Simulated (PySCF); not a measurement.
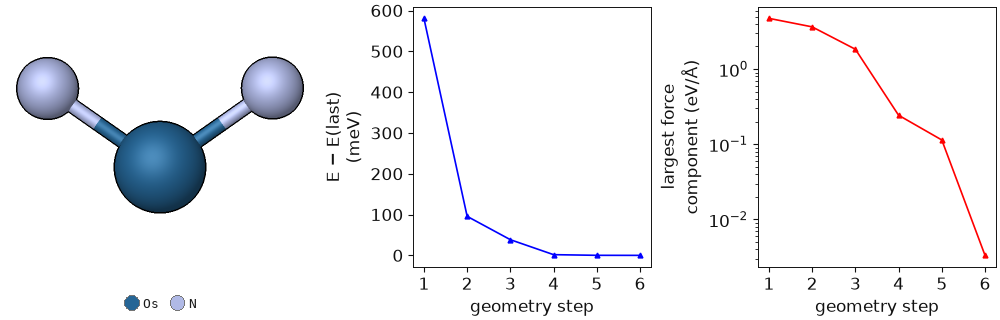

Beside the plot: the molecule at the start.

History of a geometry optimisation. The start has point group C2v, which is kept. A held symmetry can leave a saddle point.

OsN2 molecule; PySCF, RKS-based PBE0, Os def2-TZVP with ECP60, N def2-TZVP; non-relativistic Hamiltonian with scalar-relativistic core potentials; density fitting.

How did it end, and what did it gain?

Answer. The optimisation met its thresholds at geometry 6, counting the start as the first. The energy fell by about 580 meV from the first step to the last. The largest force component goes from about 4.7 eV/Å at the start to 3 × 10⁻³ eV/Å at the end.

Cost: the PySCF run behind this (3 atoms in its input) took 6.6 s on 4 threads (processor not recorded).
